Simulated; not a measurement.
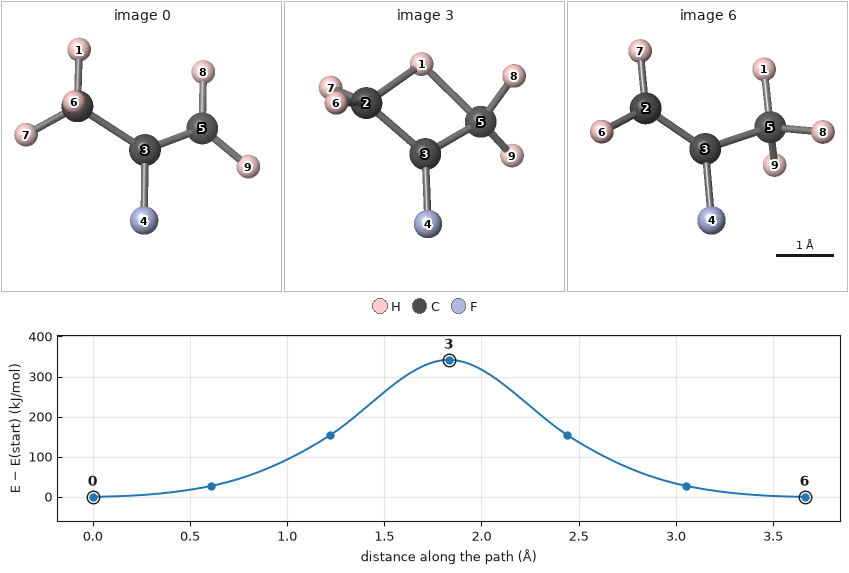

A nudged-elastic-band calculation for C$_{3}$H$_{5}$F. Images are numbered from 0 (start) to 6 (end). A ball-and-stick model, seen at a tilt.

Level of theory: RKS CAM-B3LYP-D4/def2-SVP.

The input:
```yaml
crystal:
  periodic: [false, false, false]
  atoms:
    - {symbol: H, position_ang: [0.376460, -1.403954, -0.787691]}
    - {symbol: C, position_ang: [0.716167, -0.369537, -0.808534]}
    - {symbol: C, position_ang: [-0.036278, 0.448159, 0.169782]}
    - {symbol: F, position_ang: [0.366143, 1.733983, 0.163090]}
    - {symbol: C, position_ang: [-0.997965, 0.074075, 0.994601]}
    - {symbol: H, position_ang: [1.785740, -0.340981, -0.583296]}
    - {symbol: H, position_ang: [0.582769, 0.029167, -1.817873]}
    - {symbol: H, position_ang: [-1.327633, -0.954816, 1.006503]}
    - {symbol: H, position_ang: [-1.465503, 0.783902, 1.663418]}
basis:
  gaussian: {orbitals: def2-SVP}
hamiltonian: {xc: {name: CAM-B3LYP}, dispersion: d4}
neb:
  images: 5
  climbing: true
  max_iterations: 40
  initial_path: idpp
  final_atoms:
    - {symbol: H, position_ang: [-1.339852, -0.963286, -0.098277]}
    - {symbol: C, position_ang: [1.022812, -0.012771, -0.971534]}
    - {symbol: C, position_ang: [0.346136, 0.313093, 0.115144]}
    - {symbol: F, position_ang: [0.845909, 1.244099, 0.950998]}
    - {symbol: C, position_ang: [-0.953367, -0.213466, 0.590401]}
    - {symbol: H, position_ang: [1.970423, 0.456330, -1.199054]}
    - {symbol: H, position_ang: [0.629732, -0.758315, -1.647615]}
    - {symbol: H, position_ang: [-0.840702, -0.663297, 1.580577]}
    - {symbol: H, position_ang: [-1.681190, 0.597610, 0.679363]}
```

Launched with:
```bash
dft run in.yaml --threads 2 --pin off --events-out ev --progress --plain --max-ram 4352MiB
```

### Describe the mechanism and the energy profile.

The two ends have the same energy, and the highest point, image 3, lies 341.8 kJ/mol above the start. A hydrogen atom shifts from one atom to another. Breaking: H1–C2 (1.09 → 1.48 at the top → 2.69 Å). Forming: H1–C5 (2.69 → 1.48 at the top → 1.09 Å). The band converged in 7 iterations. The largest component of the band force went from 3.6 to 0.03 eV/Å. The climbing image converged on the top of the path. Its curvatures weren't checked. The largest force component is 0.45 eV/Å at the start and 0.39 eV/Å at the end; unless such forces sit on atoms held in place, that end is no minimum, and the barrier measured from it can be far off.

Cost: 76 s on 2 threads of Intel Xeon Platinum 8488C (shared host).
